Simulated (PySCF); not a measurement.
Input file:

```
{"job": {"kind": "uv", "xc": "CAM-B3LYP", "basis": "def2-SVPD", "nstates": 8, "ntriplets": 3}, "charge": 0, "multiplicity": 1}
C     -2.162088     0.740973    -0.938451
C     -1.269351     0.307654    -0.067618
S      0.450936     0.650591    -0.222115
Si     1.235060    -0.761264     1.194784
S      3.352072    -0.480483     1.236424
H     -3.209782     0.531613    -0.810173
H     -1.874705     1.316546    -1.800660
H     -1.534684    -0.268640     0.804229
H      0.676497    -0.470957     2.507097
H      0.941794    -2.112820     0.745027
H      3.399674     0.549457     0.405333
```

Launched as:

```sh
OMP_NUM_THREADS=1 python probes_run.py task.json out
```

Geometry: GFN2-xTB.

All numbers below come from PySCF, CAM-B3LYP/def2-SVPD, SCF density, gas phase.

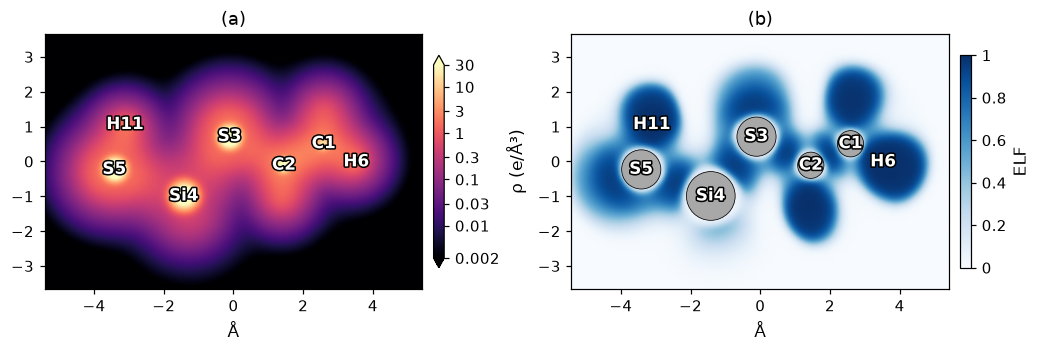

C2H6S2Si. (a) total electron density; (b) ELF on the plane of atoms S3, Si4 and S5. Grey discs cover the atomic cores in the ELF map.

**Interpret the plot.**

- Atoms in the plane: C, S, Si and H.
- C–C (1.32 Å): ρ is about 2.4 e/Å³ halfway; the ELF peaks at about 0.90 between the atoms; a multiple bond.
- C–S (1.76 Å): ρ at the midpoint is about 1.4 e/Å³; the ELF peaks at about 0.95 between the atoms; a covalent bond.
- Si–S (2.14 Å): ρ at the midpoint is about 0.84 e/Å³; the ELF peaks at about 0.95 between the atoms: localised, covalent bonding.
- C–H (1.08 Å): ρ at the midpoint is about 2 e/Å³; the ELF climbs to about 1 towards the hydrogen, as it does in any bond to H: a covalent bond by its length.
- S–H (1.32 Å): the density is about 1.5 e/Å³ at the midpoint; the ELF climbs to about 1 towards the hydrogen.
- The ELF also peaks beside S5 and S3, away from the bonds: lone-pair regions.

Cost: the TDDFT CAM-B3LYP/def2-SVPD run behind this (11 atoms in its input) took 46 s of wall time on one thread of Arm Neoverse N1, with a peak memory of 0.72 GiB. The host was shared with other jobs.
